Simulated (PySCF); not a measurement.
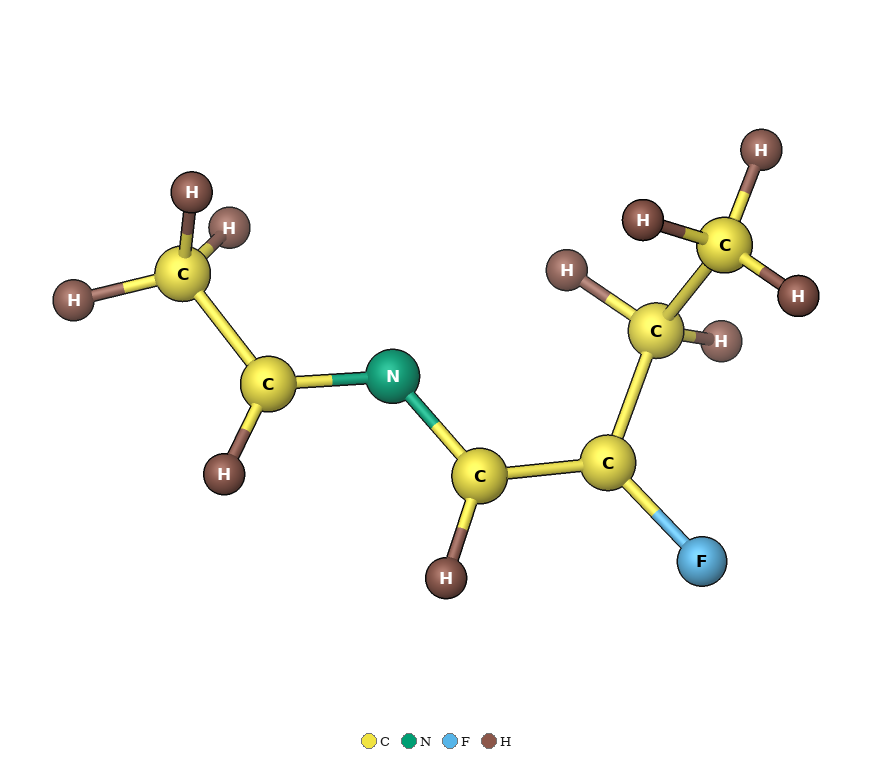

Geometry: a frame of a GFN2-xTB molecular-dynamics simulation, not a minimum. Method: PBE0/pcSseg-1, gas phase (PySCF 2.14.0).

Estimate the HOMO–LUMO gap.

5.70 eV.

Estimate the HOMO energy (Kohn–Sham orbital).

−6.55 eV.

What is the dipole moment?

2.09 D.

The PBE0/pcSseg-1 NMR shielding run behind this (18 atoms in its input) took 25 s of wall time on one thread (processor not recorded).
